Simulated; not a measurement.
**Tc(0001) / 4.5 Å / 1 layer Pd(111) / 4.5 Å / Tc(0001) under bias**

Wanted: I(V), the biased transmission and the potential profile of Tc(0001) / 4.5 Å / 1 layer Pd(111) / 4.5 Å / Tc(0001).

Main program and level: unnamed code; plane-wave DFT, PBE, PAW files; density and current solved under bias between two reservoirs (Landauer), atoms on ideal sites; PAW set dft+soft_1.

## (1) Set-up

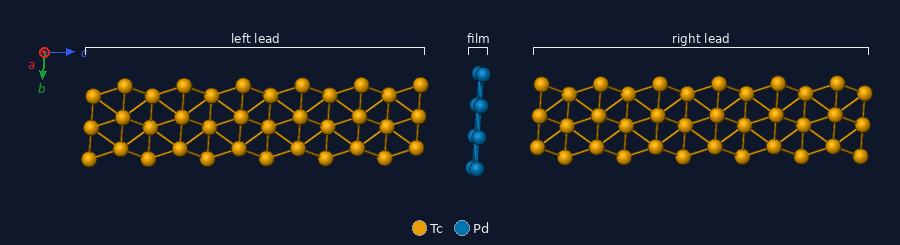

Start, viewed from the side, with the c axis across the page; technetium orange, palladium blue. 1×3×1 cells are drawn. Some periodic images of atoms are drawn too.

The cell holds 25 atoms: 24 Tc and 1 Pd. Its edges and angles: a = 2.740 Å, b = 2.740 Å, c = 71.378 Å, α = 90.0°, β = 90.0°, γ = 120.0°. It derives from Tc and Pd. Regions: left lead, 12 atoms (12 Tc); right lead, 12 atoms (12 Tc); film, 1 atom (1 Pd). Vacuum lies along c.

## (2) With a voltage probe of 50 meV

The density is solved on a 8×8 mesh with one point along the slab's normal, since vacuum closes the cell; the transmission takes a finer 16×16 mesh, because tunnelling weighs small parts of the zone. The current is taken at 300 K, and the energy step of 0.036 eV resolves that Fermi function; the density is filled with the wider smearing of 0.1 eV, which the coarser mesh needs. The outer part of each lead acts as a reservoir. The middle film gets a voltage probe: a level width of 0.05 eV and a Fermi level of its own, at which no net current enters it.

Contents of input.yaml:

```yaml
crystal:
  lattice:
    - [2.74, 0.0, 0.0]
    - [-1.37, 2.3729096064, 0.0]
    - [0.0, 0.0, 71.378]
  atoms:
    - { symbol: Tc, position: [0.3333333333, 0.6666666667, 0.0980694332] }
    - { symbol: Tc, position: [0.6666666667, 0.3333333333, 0.1288772451] }
    - { symbol: Tc, position: [0.3333333333, 0.6666666667, 0.159685057] }
    - { symbol: Tc, position: [0.6666666667, 0.3333333333, 0.190492869] }
    - { symbol: Tc, position: [0.3333333333, 0.6666666667, 0.2213006809] }
    - { symbol: Tc, position: [0.6666666667, 0.3333333333, 0.2521084928] }
    - { symbol: Tc, position: [0.3333333333, 0.6666666667, 0.2829163047] }
    - { symbol: Tc, position: [0.6666666667, 0.3333333333, 0.3137241167] }
    - { symbol: Tc, position: [0.3333333333, 0.6666666667, 0.3445319286] }
    - { symbol: Tc, position: [0.6666666667, 0.3333333333, 0.3753397405] }
    - { symbol: Tc, position: [0.3333333333, 0.6666666667, 0.4061475525] }
    - { symbol: Tc, position: [0.6666666667, 0.3333333333, 0.4369553644] }
    - { symbol: Pd, position: [0.0, 0.0, 0.5] }
    - { symbol: Tc, position: [0.6666666667, 0.3333333333, 0.5630446356] }
    - { symbol: Tc, position: [0.3333333333, 0.6666666667, 0.5938524475] }
    - { symbol: Tc, position: [0.6666666667, 0.3333333333, 0.6246602595] }
    - { symbol: Tc, position: [0.3333333333, 0.6666666667, 0.6554680714] }
    - { symbol: Tc, position: [0.6666666667, 0.3333333333, 0.6862758833] }
    - { symbol: Tc, position: [0.3333333333, 0.6666666667, 0.7170836953] }
    - { symbol: Tc, position: [0.6666666667, 0.3333333333, 0.7478915072] }
    - { symbol: Tc, position: [0.3333333333, 0.6666666667, 0.7786993191] }
    - { symbol: Tc, position: [0.6666666667, 0.3333333333, 0.809507131] }
    - { symbol: Tc, position: [0.3333333333, 0.6666666667, 0.840314943] }
    - { symbol: Tc, position: [0.6666666667, 0.3333333333, 0.8711227549] }
    - { symbol: Tc, position: [0.3333333333, 0.6666666667, 0.9019305668] }
kpoints:
  mp_grid: { grid: [8, 8, 1] }
hamiltonian:
  xc: pbe
  pseudopotentials: { kind: paw, paw: { Pd: "soft_1/Pd.paw" } }
scf:
  occupations: { method: fermi_dirac, width: 0.1 }
  max_iter: 80
output:
  current_voltage:
    leads: [[5, 7], [18, 20]]
    bias: [0.5]
    kmesh: [16, 16]
    de: 0.036
    electrode_ends: [11, 13]
    voltage_probe: { sites: [12, 12], broadening: 0.05 }
  write_potential: true
  write_density: true
  volumetric_format: npy
```

Launch:

```sh
dft run input.yaml --threads 4 --pin off --max-ram 15360MiB --backend cpu --events-out ev --progress --plain --runs-dir out
```

Numbers of over 12 decimals in the logs are rounded to 6 here.

What it wrote:

```text
Engine: dft, aarch64-unknown-linux-gnu
Pseudopotentials: kind: paw
Pseudopotential: Tc, paw, valence charge 15, recommended cutoff 500 eV (normal), Tc.paw
Pseudopotential: Pd, paw, valence charge 18, recommended cutoff 420 eV (normal), soft_1/Pd.paw
Functional definition: PBE
  parameter kappa = 0.804
  parameter beta = 0.066725
  exchange = pbe_x(kappa = kappa, mu = beta*pi^2/3)
  correlation = pbe_c(beta = beta)
Crystal: 25 atoms, lattice volume = 464.084 Å³
Basis set: ecut = 500 eV, 11421 PW (Γ)
Bands: 227, of which v1, the nominal top of the filled ones, is band 189 counted from 1 (188 counted from 0)
Symmetry: 12 space group operations
Space group: P-6m2 (ITA 187), of the structure as read, at distance tolerance 7.7e-5 Å
k-points: 10 of 64 (time reversal used)
Non-local potential: Tc, projectors of the file, l = 0: 3, l = 1: 3, l = 2: 2, l = 3: 2
Non-local potential: Pd, projectors of the file, l = 0: 2, l = 1: 2, l = 2: 2, l = 3: 1
PAW form: soft (Blöchl's): semilocal exchange-correlation on the pseudo side does not see the compensation charge
PAW one-centre angular grid: Tc, 590 points (default); XC on 64 Gauss nodes
PAW one-centre angular grid: Pd, 590 points (default); XC on 64 Gauss nodes
Initial wavefunctions: pseudopotential atomic-orbital guess
Functional: x = pbe(κ = 0.804, μ = 0.219515), c = pbe(β = 0.066725)
SCF iter   1: F=—  HF=-136572.960694 eV  |F-HF|=—  |Δ(HF+E_count)|=         —  Δρ=2.12e-1  dr2=1.00e4  ethr=3.10e-3  ⟨swp⟩=6.6  Hψ=9404  notcnv=0  defer=1
preconditioner: auto → LDOS  [metal: Δε(μ)=0.007 eV  Ē_g=4.921 eV  σ=0.100 eV  W_gap=0.02  n_scr=58 (ndim 8)  ℏωp=23.0 eV  f_vac=0.186  D(μ)=23.18/eV (n_scr^D=266)  β→1.0]
SCF iter   2: F=—  HF=-156609.948901 eV  |F-HF|=—  |Δ(HF+E_count)|=    2.00e4  Δρ=2.37e0  dr2=3.56e6  ethr=3.10e-3  ⟨swp⟩=46.0  Hψ=157120  notcnv=11  defer=139  recentre
SCF iter   3: F=—  HF=-136527.014658 eV  |F-HF|=—  |Δ(HF+E_count)|=    2.01e4  Δρ=5.50e-2  dr2=2.84e2  ethr=3.10e-3  ⟨swp⟩=29.9  Hψ=57083  notcnv=0  defer=72
SCF iter   4: F=—  HF=-136522.953819 eV  |F-HF|=—  |Δ(HF+E_count)|=    4.06e0  Δρ=3.73e-2  dr2=4.09e1  ethr=3.10e-3  ⟨swp⟩=12.2  Hψ=15329  notcnv=0  defer=55
SCF iter   5: F=—  HF=-136521.794947 eV  |F-HF|=—  |Δ(HF+E_count)|=    1.16e0  Δρ=2.31e-2  dr2=3.97e0  ethr=3.10e-3  ⟨swp⟩=7.7  Hψ=6232  notcnv=0  defer=34
SCF iter   6: F=—  HF=-136521.560769 eV  |F-HF|=—  |Δ(HF+E_count)|=   2.34e-1  Δρ=1.93e-2  dr2=2.41e1  ethr=1.05e-3  ⟨swp⟩=4.4  Hψ=4840  notcnv=0  defer=34  recentre
SCF iter   7: F=—  HF=-136521.463744 eV  |F-HF|=—  |Δ(HF+E_count)|=   9.70e-2  Δρ=4.74e-3  dr2=4.32e-1  ethr=1.05e-3  ⟨swp⟩=3.8  Hψ=3495  notcnv=0  defer=24
SCF iter   8: F=—  HF=-136521.457522 eV  |F-HF|=—  |Δ(HF+E_count)|=   6.22e-3  Δρ=2.96e-3  dr2=6.73e-1  ethr=1.14e-4  ⟨swp⟩=3.0  Hψ=3125  notcnv=0  defer=18
SCF iter   9: F=—  HF=-136521.454583 eV  |F-HF|=—  |Δ(HF+E_count)|=   2.94e-3  Δρ=4.87e-4  dr2=5.43e-2  ethr=1.14e-4  ⟨swp⟩=1.5  Hψ=2311  notcnv=0  defer=14
SCF iter  10: F=—  HF=-136521.454487 eV  |F-HF|=—  |Δ(HF+E_count)|=   9.60e-5  Δρ=2.51e-4  dr2=4.73e-4  ethr=1.44e-5  ⟨swp⟩=1.9  Hψ=2417  notcnv=0  defer=14
SCF iter  11: F=—  HF=-136521.454440 eV  |F-HF|=—  |Δ(HF+E_count)|=   4.69e-5  Δρ=3.54e-5  dr2=1.39e-5  ethr=1.25e-7  ⟨swp⟩=4.0  Hψ=5106  notcnv=0  defer=14
SCF iter  12: F=—  HF=-136521.456185 eV  |F-HF|=—  |Δ(HF+E_count)|=   1.74e-3  Δρ=1.51e-5  dr2=1.93e-5  ethr=3.67e-9  ⟨swp⟩=4.3  Hψ=5327  notcnv=0  defer=14
SCF iter  13: F=—  HF=-136521.456185 eV  |F-HF|=—  |Δ(HF+E_count)|=   7.36e-9  Δρ=2.98e-6  dr2=6.44e-7  ethr=3.67e-9  ⟨swp⟩=1.4  Hψ=2397  notcnv=0  defer=14
SCF iter  14: F=-136521.456185 eV  HF=-136521.456185 eV  |F-HF|=2.10e-8  |Δ(HF+E_count)|=   8.29e-9  Δρ=8.51e-7  dr2=2.29e-8  ethr=2.65e-11  ⟨swp⟩=27.0  Hψ=14636  notcnv=0
SCF 1 converged in 14 iterations: F = -136521.456185 eV  dr2 = 2.29e-8
  greatest PAW one-centre occupation: 0.999 electrons in one spin orbital (limit 2), on the Pd atom at site 12 (counted from 0), in its partial waves of l = 0
bias +0 V, iteration  1: dr2 2.48e-1 eV, mean Fermi level 16.1457 eV
bias +0 V, iteration  2: dr2 3.04e-3 eV, mean Fermi level 16.1472 eV
bias +0 V, iteration  3: dr2 6.59e-5 eV, mean Fermi level 16.1475 eV
bias +0 V, iteration  4: dr2 1.14e-5 eV, mean Fermi level 16.1475 eV
bias +0 V, iteration  5: dr2 2.08e-6 eV, mean Fermi level 16.1476 eV
bias +0 V, iteration  6: dr2 5.98e-8 eV, mean Fermi level 16.1476 eV
transmission: 147 of 1470 steps passed
transmission: 294 of 1470 steps passed
[...]
transmission: 1470 of 1470 steps passed
bias +0.5 V, iteration  1: dr2 9.67e2 eV, mean Fermi level 16.1540 eV
bias +0.5 V, iteration  2: dr2 9.38e0 eV, mean Fermi level 16.1439 eV
bias +0.5 V, iteration  3: dr2 3.32e-1 eV, mean Fermi level 16.1470 eV
bias +0.5 V, iteration  4: dr2 4.61e-3 eV, mean Fermi level 16.1484 eV
bias +0.5 V, iteration  5: dr2 2.54e-4 eV, mean Fermi level 16.1486 eV
bias +0.5 V, iteration  6: dr2 2.86e-5 eV, mean Fermi level 16.1486 eV
bias +0.5 V, iteration  7: dr2 2.81e-6 eV, mean Fermi level 16.1486 eV
bias +0.5 V, iteration  8: dr2 4.43e-7 eV, mean Fermi level 16.1486 eV
bias +0.5 V, iteration  9: dr2 4.17e-9 eV, mean Fermi level 16.1486 eV
transmission: 147 of 1470 steps passed
transmission: 294 of 1470 steps passed
[...]
transmission: 1470 of 1470 steps passed
bias +0.5 V, iteration  1: dr2 9.09e0 eV, mean Fermi level 16.1620 eV
bias +0.5 V, iteration  2: dr2 5.17e-2 eV, mean Fermi level 16.1578 eV
bias +0.5 V, iteration  3: dr2 1.91e-2 eV, mean Fermi level 16.1585 eV
bias +0.5 V, iteration  4: dr2 1.41e-3 eV, mean Fermi level 16.1584 eV
bias +0.5 V, iteration  5: dr2 4.63e-5 eV, mean Fermi level 16.1586 eV
bias +0.5 V, iteration  6: dr2 3.38e-6 eV, mean Fermi level 16.1585 eV
bias +0.5 V, iteration  7: dr2 4.48e-6 eV, mean Fermi level 16.1584 eV
bias +0.5 V, iteration  8: dr2 1.26e-7 eV, mean Fermi level 16.1585 eV
bias +0.5 V, iteration  9: dr2 2.83e-8 eV, mean Fermi level 16.1585 eV
transmission: 147 of 1470 steps passed
transmission: 294 of 1470 steps passed
[...]
transmission: 1470 of 1470 steps passed
bias +0.5 V, iteration  1: dr2 1.37e0 eV, mean Fermi level 16.1533 eV
bias +0.5 V, iteration  2: dr2 1.77e-1 eV, mean Fermi level 16.1546 eV
bias +0.5 V, iteration  3: dr2 4.33e-3 eV, mean Fermi level 16.1531 eV
bias +0.5 V, iteration  4: dr2 4.69e-4 eV, mean Fermi level 16.1529 eV
bias +0.5 V, iteration  5: dr2 5.20e-6 eV, mean Fermi level 16.1528 eV
bias +0.5 V, iteration  6: dr2 1.51e-6 eV, mean Fermi level 16.1528 eV
bias +0.5 V, iteration  7: dr2 9.34e-8 eV, mean Fermi level 16.1528 eV
transmission: 147 of 1470 steps passed
transmission: 294 of 1470 steps passed
[...]
transmission: 1470 of 1470 steps passed
WARN: The output density's exchange-correlation potential varies sharply where the density is thin. Do not read a vacuum level from v_tot or v_xc, or from such a field of the output density. On a cell that repeats whose density bears no net charge and no dipole along the vacuum's axis use v_es (v_loc + v_h of the components); under efield.dipole_correction with no amplitude use v_es + v_field, which holds any externa [...]
SCF converged after 14 iterations
Free energy (F): -136521.456185 eV
Harris-Foulkes:  -136521.456185 eV  (|F-HF|=2.10e-8)
Internal energy: -136520.607799 eV  (E = F + TS)
E sigma→0 (E₀):  -136521.031992 eV
Entropy (-TS):   -0.848385 eV (-33.935 meV/atom)
Fermi energy:    16.140852 eV
--- Per-component energies (eV) ---
  E_band       = -3592.360318
  E_kinetic    = 15410.967024
  E_local      = -524397.781694  (includes V_loc(G=0)·N_el)
  E_nonlocal   = 7237.072833
  E_hartree    = 254359.438725
  E_xc         = -5880.290687
  E_vxc        = -7245.668028  (∫ρ·V_xc dr)
  E_paw        = -82490.040663  (= ΣΔE_a)
  E_vpaw       = -3315.769008  (= ΣTr[D̂ρ^β])
  E_aug_tail   = -0.000553  (compensation charges beyond the density's cutoff)
  E_ewald      = 199240.027215
  E_smearing   = -0.848385  (= −TS)
  E_closure    = 0.000000  (closes the sum)
  Σ components = -136521.456185   (vs F -136521.456185, Δ=0.00e0)
--- Band table (eV; the first three rows and the last of 10) ---
  k-point 0: bands = [... 185 lower, 15.1396, 15.1396, 15.1396, 15.2460, 15.2460, 15.2460, 15.2460, 15.4783, ... 34 higher]
  k-point 1: bands = [... 185 lower, 15.2885, 15.3220, 15.3280, 15.3287, 15.4241, 15.4241, 15.4631, 15.4896, ... 34 higher]
  k-point 2: bands = [... 185 lower, 15.6042, 15.6113, 15.6996, 15.6997, 15.9063, 15.9381, 15.9381, 16.1755, ... 34 higher]
  k-point 9: bands = [... 185 lower, 16.0003, 16.0003, 16.1004, 16.1004, 16.2758, 16.2759, 16.5999, 16.6001, ... 34 higher]
--- Current–voltage curve ---
  leads      : [5, 7] from 7.00 to 31.19 and [18, 20] from 40.19 to 64.38 Å, reservoirs outside 22.39 and 48.98
  electrodes : end at 31.19 and 40.19 Å
  density    : 375 bands, filled at a thermal energy of 1.000e-1 eV; current at 300 K
  bias (V)   current (A)   every other point   every other energy   edges, levels   drop (V)   electrons moved   misfit (meV)   iterations
        +0      0.0000e0            0.0000e0             0.0000e0        0.0000e0     +0.000            0.00e0           53.5   6
      +0.5     2.2549e-6           1.7497e-6            2.2626e-6       4.7473e-8     +0.470           2.93e-3           62.6   25
  At 0 V the conductance is 4.8142e-6 S, 7.4044e13 S/m².
```

Elapsed: 29 min, on 4 threads of Arm Neoverse V1, shared host; peak memory 5.4 GiB; 86 min of CPU time.

The column dr2 measures how far the density is from self-consistency, as an energy; F and HF (Harris–Foulkes) agree once it is small.

Numbers from this step:

| Quantity | Value |
| --- | --- |
| free energy | -136521.4562 eV |
| energy at zero smearing | -136521.0320 eV |
| Fermi energy | 16.14 eV |
| conductance at 0 V | 7.40e13 S/m² |
| conductance at 0 V per cell | 0.06213 G₀ |
| current at 0.5 V | 2.25e-6 A |
| voltage drop at 0.5 V | 0.4696 V |
| cell area | 6.502 Å² |
| I/V at the lowest positive bias, per cell | 0.05820 G₀ |

Cell area 6.502 Å². Table of current through one cell, I by bias:

```
bias (V)  current through one cell, I (μA)
   0.000                                 0
   0.500                              2.25
```

Curves for up to five of the biases; the window between the two Fermi levels is ±V/2. The transmission per spin, zone mean by energy, zero at the mean Fermi level; read off at these points:

| energy (eV) | 0 V | 0.5 V |
| --- | --- | --- |
| -0.540 | - | 0.0288 |
| -0.468 | - | 0.0330 |
| -0.396 | - | 0.0406 |
| -0.360 | - | 0.0672 |
| -0.288 | 0.0562 | 0.0405 |
| -0.216 | 0.0396 | 0.0339 |
| -0.144 | 0.0816 | 0.0485 |
| -0.108 | 0.0750 | 0.0406 |
| -0.036 | 0.0416 | 0.0205 |
| 0.000 | 0.0688 | 0.0197 |
| 0.036 | 0.0519 | 0.0277 |
| 0.108 | 0.0768 | 0.0578 |
| 0.144 | 0.0807 | 0.0464 |
| 0.216 | 0.0894 | 0.0377 |
| 0.288 | 0.0819 | 0.0428 |
| 0.360 | - | 0.0319 |
| 0.396 | - | 0.0277 |
| 0.468 | - | 0.0263 |
| 0.540 | - | 0.0378 |

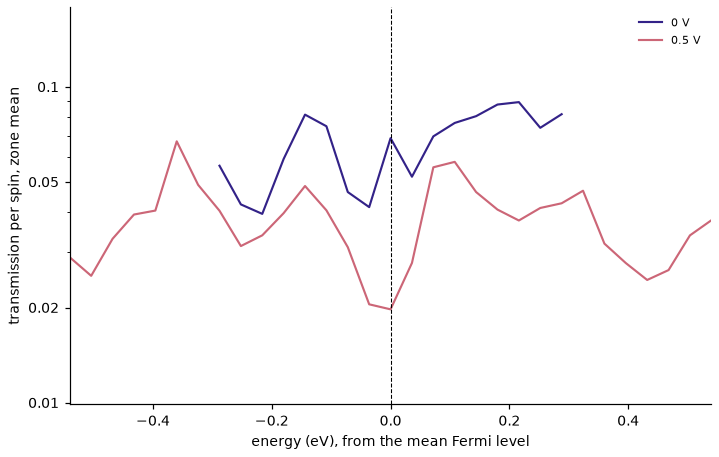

Transmission per spin, zone mean against energy.

Open channels of the leads at 0 V, zone mean against energy, zero at the Fermi level:

```
energy (eV)  channels left  channels right
     -0.288           1.52            1.52
     -0.252           1.56            1.56
     -0.216           1.61            1.61
     -0.180           1.52            1.52
     -0.144           1.56            1.56
     -0.108           1.52            1.52
     -0.072           1.38            1.38
     -0.036           1.38            1.38
      0.000           1.55            1.55
      0.036           1.59            1.59
      0.072           1.45            1.45
      0.108           1.55            1.55
      0.144           1.52            1.52
      0.180           1.41            1.41
      0.216           1.41            1.41
      0.252           1.41            1.41
      0.288           1.45            1.45
```

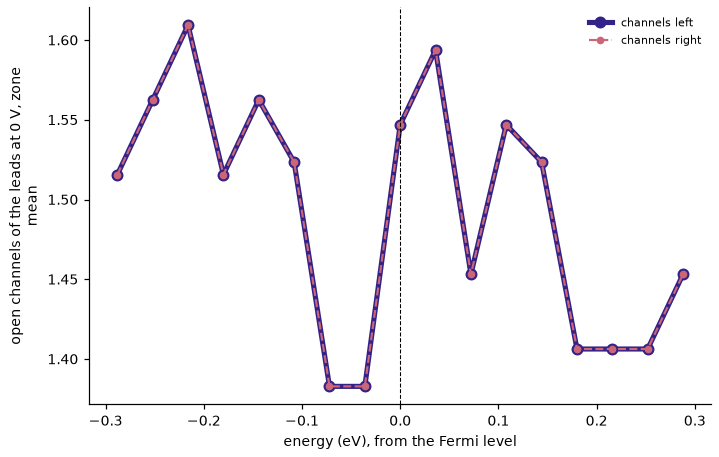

Open channels of the leads at 0 V, zone mean against energy.

Table of Hartree potential energy less that at 0 V, planar mean, 0.5 V by z:

| z (Å) | Hartree potential energy less that at 0 V, planar mean, 0.5 V (eV) |
| --- | --- |
| 5 | 0.240 |
| 10 | 0.255 |
| 15 | 0.253 |
| 20 | 0.245 |
| 25 | 0.232 |
| 30 | 0.219 |
| 35 | -0.0636 |
| 40 | -0.202 |
| 45 | -0.226 |
| 50 | -0.234 |
| 55 | -0.241 |
| 60 | -0.245 |
| 65 | -0.246 |
| 70 | -0.0620 |

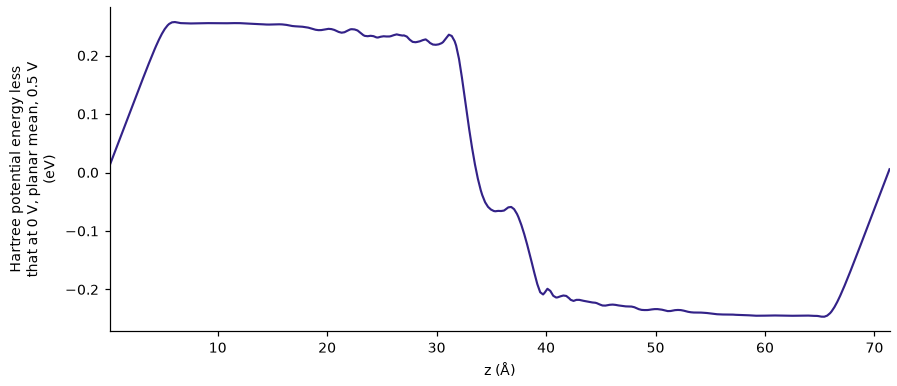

Hartree potential energy less that at 0 V, planar mean, 0.5 V against z.

The biased cycles converged, and the potential of a lead differs from one period to the next by at most 63 meV, more than the few hundredths of an eV wanted.

By hand: at 0.5 V the transmission averages 0.0385 per spin between −V/2 and V/2, so I ≈ G0 T V = 7.748×10⁻⁵ S × 0.0385 × 0.5 V = 1.5e-6 A, against 2.3e-6 A from the program's sum. The listed transmission is the coherent part alone; the rest of the current passes by way of the voltage probe.

(Continued in part 2 of 2.)

[Logs are printed without paths, hosts, clocks, repeated set-up lines and the standing remarks that a program may print on its own settings, such as how far it seeks lower states.]

[Hosts, paths, dates, database ids (printed as entryN), source tags and the programs' standing remarks are cut or masked in the printed files.]
